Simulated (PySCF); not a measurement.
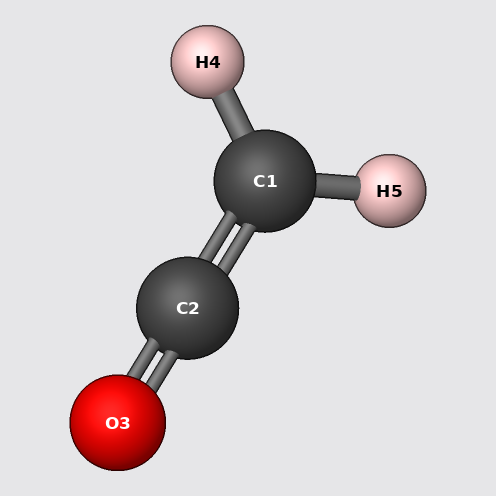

The questions are on isotropic NMR shieldings of the C atoms. Computed geometry: GFN2-xTB optimisation. No frequency run is at hand to confirm it as a minimum. Method: GIAO PBE0/pcSseg-1 NMR shielding, non-relativistic, gas phase (PySCF 2.14.0).

Give the isotropic NMR shieldings of the C atoms atom by atom.

| atom | σ (ppm) |
| --- | --- |
| C1 | 186.5 |
| C2 | −11.3 |

Run time: the PBE0/pcSseg-1 NMR shielding run behind this (5 atoms in its input) took 2 s (wall time) on one thread (processor not recorded).
